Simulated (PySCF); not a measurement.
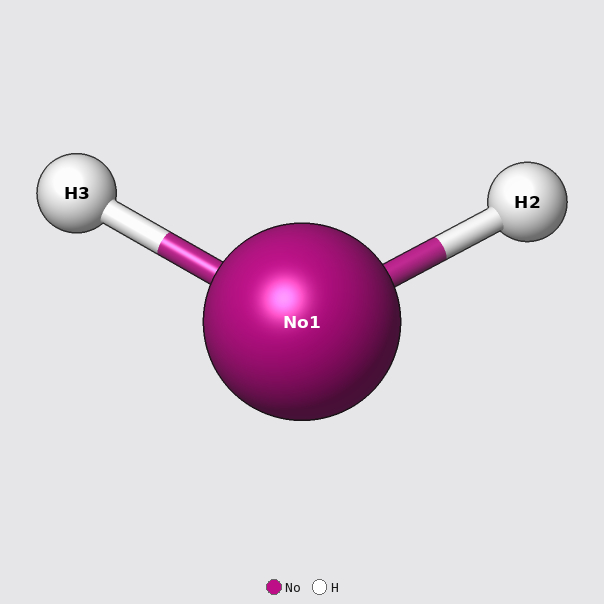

Numbered structure. Charge 0, singlet. The geometry was computed by an optimisation with PBE0/RSC97/def2-TZVP with core potentials.

Give these bond angles: H2–No1–H3.

| angle | degrees |
| --- | --- |
| H2–No1–H3 | 111.7 |

The calculation behind this (3 atoms in its input) took 46 s (wall time) on 2 threads of Intel Xeon 6975P-C (Granite Rapids). The host was shared, so the time is rough.
